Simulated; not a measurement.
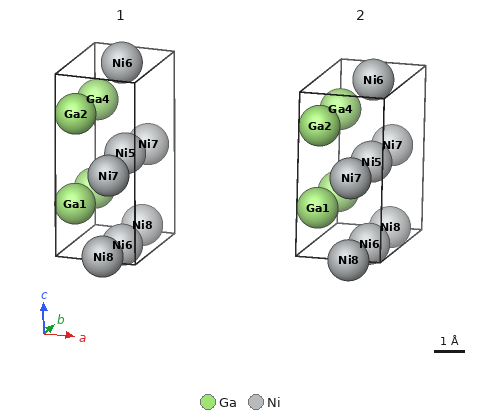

Two geometries of a crystal of GaNi (a generated structure, set up in P1) (coarse preliminary run), drawn at one scale. One is the start of a relaxation, the other its converged end. A spheres-only model of the cell of the calculation, seen from a free direction.

Computed with DFT PBE, scalar-relativistic, plane waves, PAW. Set-up: plane-wave cutoff 420 eV; k-point mesh 6 × 4 × 4; occupations gaussian; smearing width 0.1 eV; no spin polarisation; cell and atoms relaxed; force threshold 0.04 eV/Å; at most 70 steps.

Which of the two is the end point?

Answer. Structure 2 is the relaxed one. The largest move relative to the cell is that of a Ni atom, 0.19 Å roughly along [−3 0 2]. By element the largest moves are Ni 0.19 Å, Ga 0.12 Å. Cell: a 2.822 → 2.993 Å (+6.1 %), b 5.609 → 5.771 Å (+2.9 %), c 6.382 → 5.758 Å (−9.8 %), α 90.4° → 90.0°, β 93.3° → 90.0°, γ 90.6° → 90.0°. Volume −1.4 %. Near-neighbour distances that change, for instance: Ni–Ni 3.550 → 2.880 Å, Ga–Ga 3.297 → 2.877 Å, Ni–Ni 3.222 → 2.881 Å, Ga–Ga 3.206 → 2.877 Å. The space group (tolerance 0.01 Å) goes from P1 (No. 1) to P4/mmm (No. 123). The energy falls by 30.5 meV per atom in 6 accepted moves (9 points after the start). Largest force component: 0.41 eV/Å at the start, 0.017 eV/Å at the end. The pressure goes from −0.03 to −0.07 GPa. The line search rejected the trial steps at points 4, 7 of the run. The SCF was repeated once at an unchanged geometry on a basis and grid sized afresh for the cell, which shifted the energy by less than 0.05 meV per atom at most. The run took 3.8 min on 1 thread of Intel(R) Xeon(R) 6975P-C (Granite Rapids), on a shared host, peak memory 0.63 GiB.

Limits of the set-up: the k-point mesh is coarse for a cell with partly filled bands; an element that often carries a moment was run without spin polarisation.
